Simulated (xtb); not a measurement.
## Geometry relaxation, with input and output: C2H8Si2 (part 1 of 4)

C2H8Si2, SMILES [SiH3]C1C[SiH2]1, computed with GFN2-xTB (xtb 6.7.1).

The geometry: force field.

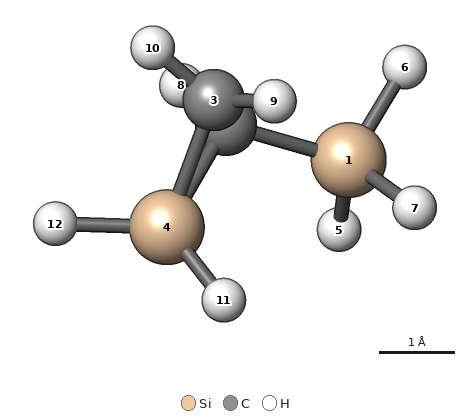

The starting structure (ball-and-stick view, seen at a tilt; atoms are numbered from 1 in the order of the input). Bond lengths as drawn: C–C 1.46 Å, C–H 1.04 to 1.12 Å, C–Si 1.82 to 1.87 Å and H–Si 1.41 to 1.55 Å.

The input (input.sdf):
```

     RDKit          3D

 12 12  0  0  0  0  0  0  0  0999 V2000
   -0.8940    1.1125   -0.8825 Si  0  0  0  0  0  4  0  0  0  0  0  0
   -0.4718   -0.0087    0.4840 C   0  0  2  0  0  0  0  0  0  0  0  0
    0.8942   -0.0385    0.9956 C   0  0  0  0  0  0  0  0  0  0  0  0
    0.4802   -1.4888   -0.1017 Si  0  0  0  0  0  4  0  0  0  0  0  0
   -2.0447    0.5514   -1.7010 H   0  0  0  0  0  0  0  0  0  0  0  0
   -1.4108    2.4620   -0.3318 H   0  0  0  0  0  0  0  0  0  0  0  0
    0.2306    1.4208   -1.7958 H   0  0  0  0  0  0  0  0  0  0  0  0
   -1.2333   -0.1628    1.1810 H   0  0  0  0  0  0  0  0  0  0  0  0
    1.7113    0.5788    0.6055 H   0  0  0  0  0  0  0  0  0  0  0  0
    1.0963   -0.3341    2.0602 H   0  0  0  0  0  0  0  0  0  0  0  0
    1.2864   -1.4516   -1.2598 H   0  0  0  0  0  0  0  0  0  0  0  0
    0.4328   -2.6961    0.7802 H   0  0  0  0  0  0  0  0  0  0  0  0
  2  1  1  0
  3  2  1  0
  4  3  1  0
  4  2  1  0
  5  1  1  0
  6  1  1  0
  7  1  1  0
  2  8  1  1
  9  3  1  0
 10  3  1  0
 11  4  1  0
 12  4  1  0
M  END
$$$$
```

File input.inp:
```
$chrg 0
$spin 0
$end
```

Run on 1 thread of AMD EPYC (Zen 5), 16 GiB of memory available, shared host.

Run as:
```bash
xtb input.sdf -o --input input.inp --json -P 1 | tee input.out
```

The program's output:
```
* xtb version 6.7.1
   ID    Z sym.   atoms
    1   14 Si     1, 4
    2    6 C      2, 3
    3    1 H      5-12

           -------------------------------------------------
          |                Calculation Setup                |
           -------------------------------------------------

          program call               : xtb input.sdf -o --input input.inp --json -P 1
          coordinate file            : input.sdf
          omp threads                :                     1

           -------------------------------------------------
          |                 G F N 2 - x T B                 |
           -------------------------------------------------

      * Hamiltonian:
        H0-scaling (s, p, d)           1.850000    2.230000    2.230000
        zeta-weighting                 0.500000
      * Dispersion:
        s8                             2.700000
        a1                             0.520000
        a2                             5.000000
        s9                             5.000000
      * Repulsion:
        kExp                           1.500000    1.000000
        rExp                           1.000000
      * Coulomb:
        alpha                          2.000000
        third order                    shell-resolved
        anisotropic                    true
        a3                             3.000000
        a5                             4.000000
        cn-shift                       1.200000
        cn-exp                         4.000000
        max-rad                        5.000000

          ...................................................
          :                      SETUP                      :
          :.................................................:
          :  # basis functions                  36          :
          :  # atomic orbitals                  34          :
          :  # shells                           18          :
          :  # electrons                        24          :
          :  max. iterations                   250          :
          :  Hamiltonian                  GFN2-xTB          :
          :  restarted?                      false          :
          :  GBSA solvation                  false          :
          :  PC potential                    false          :
          :  electronic temp.          300.0000000     K    :
          :  accuracy                    1.0000000          :
          :  -> integral cutoff          0.2500000E+02      :
          :  -> integral neglect         0.1000000E-07      :
          :  -> SCF convergence          0.1000000E-05 Eh   :
          :  -> wf. convergence          0.1000000E-03 e    :
          :  Broyden damping             0.4000000          :
          :  net charge                          0          :
          :  unpaired electrons                  0          :
          ...................................................

 iter      E             dE          RMSdq      gap      omega  full diag
   1    -11.7637884 -0.117638E+02  0.636E+00    3.88       0.0  T
   2    -11.8829052 -0.119117E+00  0.286E+00    3.25       1.0  T
   3    -11.8783456  0.455954E-02  0.301E+00    3.66       1.0  T
   4    -11.8967667 -0.184210E-01  0.151E+00    3.45       1.0  T
   5    -11.8973577 -0.591043E-03  0.529E-01    3.44       1.0  T
   6    -11.8977093 -0.351620E-03  0.231E-01    3.40       1.0  T
   7    -11.8977759 -0.665466E-04  0.679E-02    3.41       1.0  T
   8    -11.8977766 -0.695451E-06  0.290E-02    3.41       1.0  T
   9    -11.8977783 -0.170630E-05  0.145E-02    3.41       2.0  T
  10    -11.8977783 -0.712510E-07  0.623E-03    3.41       4.6  T
  11    -11.8977784 -0.543934E-07  0.141E-03    3.41      20.4  T
  12    -11.8977784 -0.328930E-08  0.439E-04    3.41      65.7  T
  13    -11.8977784 -0.253058E-09  0.219E-04    3.41     131.7  T

   *** convergence criteria satisfied after 13 iterations ***

         #    Occupation            Energy/Eh            Energy/eV
      -------------------------------------------------------------
         1        2.0000           -0.7493047             -20.3896
       ...           ...                  ...                  ...
         6        2.0000           -0.4645475             -12.6410
         7        2.0000           -0.4366952             -11.8831
         8        2.0000           -0.4266564             -11.6099
         9        2.0000           -0.4200134             -11.4291
        10        2.0000           -0.4058590             -11.0440
        11        2.0000           -0.4046451             -11.0110
        12        2.0000           -0.3348373              -9.1114 (HOMO)
        13                         -0.2096383              -5.7045 (LUMO)
        14                         -0.1809430              -4.9237
        15                         -0.1758648              -4.7855
        16                         -0.1689392              -4.5971
        17                         -0.1554998              -4.2314
       ...                                ...                  ...
        34                          0.8413959              22.8955
      -------------------------------------------------------------
                  HL-Gap            0.1251991 Eh            3.4068 eV
             Fermi-level           -0.2722378 Eh           -7.4080 eV

 SCC (total)                   0 d,  0 h,  0 min,  0.004 sec
 SCC setup                      ...        0 min,  0.000 sec (  1.377%)
 Dispersion                     ...        0 min,  0.000 sec (  0.768%)
 classical contributions        ...        0 min,  0.000 sec (  0.321%)
 integral evaluation            ...        0 min,  0.001 sec ( 13.562%)
 iterations                     ...        0 min,  0.003 sec ( 56.546%)
 molecular gradient             ...        0 min,  0.001 sec ( 26.325%)
 printout                       ...        0 min,  0.000 sec (  0.935%)

         :::::::::::::::::::::::::::::::::::::::::::::::::::::
         ::                     SUMMARY                     ::
         :::::::::::::::::::::::::::::::::::::::::::::::::::::
         :: total energy             -11.730842079821 Eh    ::
         :: gradient norm              0.110892420282 Eh/a0 ::
         :: HOMO-LUMO gap              3.406839654898 eV    ::
         ::.................................................::
         :: SCC energy               -11.897769977082 Eh    ::
         :: -> isotropic ES            0.024772692470 Eh    ::
         :: -> anisotropic ES          0.005044598890 Eh    ::
         :: -> anisotropic XC          0.005563333262 Eh    ::
         :: -> dispersion             -0.007956206971 Eh    ::
         :: repulsion energy           0.166927897261 Eh    ::
         :: add. restraining           0.000000000000 Eh    ::
         :: total charge              -0.000000000000 e     ::
         :::::::::::::::::::::::::::::::::::::::::::::::::::::

      -----------------------------------------------------------
     |                   =====================                   |
     |                        A N C O P T                        |
     |                   =====================                   |
     |               Approximate Normal Coordinate               |
     |                Rational Function Optimizer                |
      -----------------------------------------------------------
      -----------------------------------------------------------
     |                   =====================                   |
     |                        A N C O P T                        |
     |                   =====================                   |
     |               Approximate Normal Coordinate               |
     |                Rational Function Optimizer                |
      -----------------------------------------------------------

          ...................................................
          :                      SETUP                      :
          :.................................................:
          :   optimization level            normal          :
          :   max. optcycles                   200          :
          :   ANC micro-cycles                  20          :
          :   degrees of freedom                30          :
          :.................................................:
          :   RF solver                   davidson          :
          :   write xtbopt.log                true          :
          :   linear?                        false          :
          :   energy convergence         0.5000000E-05 Eh   :
          :   grad. convergence          0.1000000E-02 Eh/α :
          :   maxmium RF displ.          1.0000000          :
          :   Hlow (freq-cutoff)         0.1000000E-01      :
          :   Hmax (freq-cutoff)         5.0000000          :
          :   S6 in model hess.         20.0000000          :
          ...................................................

generating ANC from exact Hessian ...
Using Lindh-Hessian (1995)
 Shifting diagonal of input Hessian by    8.1798239680328268E-003
 Lowest  eigenvalues of input Hessian
    0.000000    0.000000    0.000000    0.000000    0.000000    0.000000
    0.010000    0.012145    0.013738    0.017675    0.019671    0.021294
    0.024652    0.025791    0.030466    0.032161    0.040376    0.042079
 Highest eigenvalues
    0.701368    0.885482    0.933626    1.069645    1.274670    1.591174

........................................................................
.............................. CYCLE    1 ..............................
........................................................................

 iter      E             dE          RMSdq      gap      omega  full diag
   1    -11.8977784 -0.118978E+02  0.526E-05    3.41       0.0  T
   2    -11.8977784 -0.129852E-11  0.300E-05    3.41     963.0  T
   3    -11.8977784  0.538236E-12  0.273E-05    3.41    1059.2  T
     SCC iter.                  ...        0 min,  0.001 sec
     gradient                   ...        0 min,  0.001 sec
 * total energy  :   -11.7308421 Eh     change       -0.1239631E-09 Eh
   gradient norm :     0.1108926 Eh/α   predicted     0.0000000E+00 (-100.00%)
   displ. norm   :     0.3933656 α      lambda       -0.2470272E-01
   maximum displ.:     0.2032525 α      in ANC's #7, #10, #8, ...

........................................................................
.............................. CYCLE    2 ..............................
........................................................................

 iter      E             dE          RMSdq      gap      omega  full diag
   1    -11.9021375 -0.119021E+02  0.108E+00    3.56       0.0  T
   2    -11.9024508 -0.313353E-03  0.778E-01    3.51       1.0  T
   3    -11.9020474  0.403409E-03  0.416E-01    3.57       1.0  T
   4    -11.9027288 -0.681449E-03  0.148E-01    3.51       1.0  T
   5    -11.9027873 -0.584983E-04  0.669E-02    3.53       1.0  T
   6    -11.9027911 -0.371963E-05  0.216E-02    3.53       1.3  T
   7    -11.9027914 -0.367404E-06  0.100E-02    3.53       2.9  T
   8    -11.9027914 -0.169623E-07  0.320E-03    3.53       9.0  T
   9    -11.9027915 -0.158384E-07  0.179E-03    3.53      16.1  T
  10    -11.9027915 -0.154986E-08  0.511E-04    3.53      56.5  T
  11    -11.9027915 -0.152188E-09  0.136E-04    3.53     213.0  T
     SCC iter.                  ...        0 min,  0.002 sec
     gradient                   ...        0 min,  0.001 sec
 * total energy  :   -11.7477133 Eh     change       -0.1687119E-01 Eh
   gradient norm :     0.0427128 Eh/α   predicted    -0.1426257E-01 ( -15.46%)
   displ. norm   :     0.3721886 α      lambda       -0.7306849E-02
   maximum displ.:     0.2534038 α      in ANC's #7, #8, #10, ...

........................................................................
.............................. CYCLE    3 ..............................
........................................................................

 iter      E             dE          RMSdq      gap      omega  full diag
   1    -11.9029239 -0.119029E+02  0.102E+00    3.67       0.0  T
   2    -11.9031117 -0.187826E-03  0.699E-01    3.63       1.0  T
   3    -11.9025814  0.530261E-03  0.420E-01    3.69       1.0  T
   4    -11.9032837 -0.702272E-03  0.109E-01    3.64       1.0  T
   5    -11.9033116 -0.278940E-04  0.516E-02    3.65       1.0  T
   6    -11.9033122 -0.613977E-06  0.202E-02    3.65       1.4  T
   7    -11.9033124 -0.225206E-06  0.111E-02    3.65       2.6  T
   8    -11.9033125 -0.990844E-07  0.333E-03    3.65       8.7  T
   9    -11.9033126 -0.149736E-07  0.132E-03    3.65      21.9  T
  10    -11.9033126 -0.659888E-09  0.281E-04    3.65     102.6  T
  11    -11.9033126 -0.327276E-10  0.930E-05    3.65     310.5  T
     SCC iter.                  ...        0 min,  0.002 sec
     gradient                   ...        0 min,  0.001 sec
 * total energy  :   -11.7519614 Eh     change       -0.4248128E-02 Eh
   gradient norm :     0.0179172 Eh/α   predicted    -0.4159514E-02 (  -2.09%)
   displ. norm   :     0.1967939 α      lambda       -0.1214878E-02
   maximum displ.:     0.1065636 α      in ANC's #2, #4, #10, ...

........................................................................
.............................. CYCLE    4 ..............................
........................................................................

 iter      E             dE          RMSdq      gap      omega  full diag
   1    -11.9023967 -0.119024E+02  0.386E-01    3.68       0.0  T
   2    -11.9024153 -0.185573E-04  0.280E-01    3.66       1.0  T
   3    -11.9023180  0.973249E-04  0.164E-01    3.69       1.0  T
   4    -11.9024473 -0.129345E-03  0.358E-02    3.67       1.0  T
   5    -11.9024491 -0.181440E-05  0.186E-02    3.67       1.6  T
   6    -11.9024492 -0.803330E-07  0.683E-03    3.67       4.2  T
   7    -11.9024492 -0.247422E-07  0.199E-03    3.67      14.5  T
   8    -11.9024492 -0.478646E-08  0.766E-04    3.67      37.7  T
   9    -11.9024492 -0.985430E-09  0.287E-04    3.67     100.5  T
     SCC iter.                  ...        0 min,  0.001 sec
     gradient                   ...        0 min,  0.001 sec
 * total energy  :   -11.7527806 Eh     change       -0.8191911E-03 Eh
   gradient norm :     0.0114093 Eh/α   predicted    -0.6309633E-03 ( -22.98%)
   displ. norm   :     0.1889072 α      lambda       -0.6452139E-03
   maximum displ.:     0.1516654 α      in ANC's #2, #3, #10, ...

........................................................................
.............................. CYCLE    5 ..............................
........................................................................
```

Timing: the xtb run behind this (12 atoms in its input) took 0.07 s (wall time) on one thread of AMD EPYC 9R45 (Zen 5). The machine was shared with other jobs.
